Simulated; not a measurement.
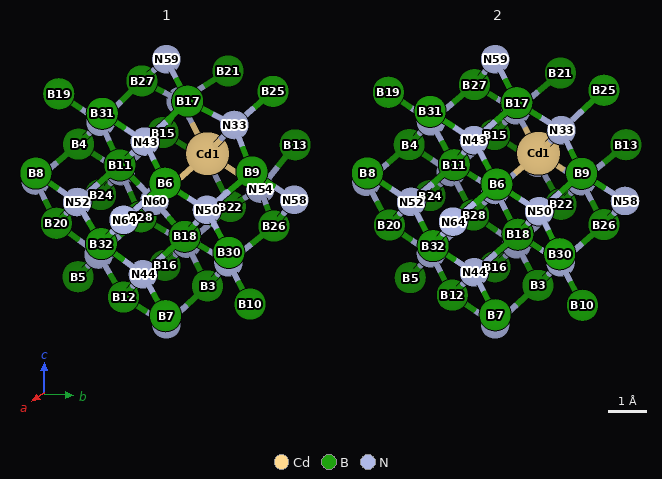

Two geometries of a defect cell of composition Cd2B30N32, drawn at one scale. One is the start of a relaxation, the other its converged end. Style: ball-and-stick. Shown: the atoms within 4.2 Å of the atom that moves most (axes of the cell of the calculation (origin shifted)), slightly off an axis.

The calculation used DFT, PBEsol, PAW, plane waves. Settings: plane-wave cutoff 420 eV; k-point mesh 1 × 1 × 1; mesh shifted by (0.25, 0.25, 0.25); no spin polarisation; atoms relaxed in a fixed cell; force threshold 0.03 eV/Å; at most 80 steps.

> Which geometry has the lower energy?

Structure 1 is the relaxed one. The largest move is that of an N atom, 0.41 Å along [3 −2 −3]. Largest moves by element: N 0.41 Å, B 0.11 Å, Cd 0.04 Å. The lattice vectors keep their values. Some distances before and after: Cd–N 1.527 → 1.928 Å, Cd–N 1.559 → 1.917 Å, Cd–N 1.576 → 1.927 Å, B–N 1.610 → 1.496 Å. Among the angles between lasting bonds that change: Cd–N–B 114.9° → 98.7°, N–B–N 114.8° → 99.3°, Cd–N–B 112.4° → 98.2°. The energy falls by 37.072 eV per cell of the calculation in 5 geometry steps. Largest force component: 21 eV/Å at the start, 0.029 eV/Å at the end.

Limits of the set-up: the periodic images lie only 7.2 Å apart, so the values are limited by the cell's size.

Cost: the PBEsol relaxation behind this (64 atoms in its input) took 6.5 s on one NVIDIA GB300 GPU, with 8 threads of Arm Neoverse V2. Launch command: `dft run in.yaml --threads 8 --pin off --max-ram 118750MiB --runs-dir r --events-out ev --progress --plain --backend cuda --devices 0,`. The host was shared, so the time is rough. The program was a development build.
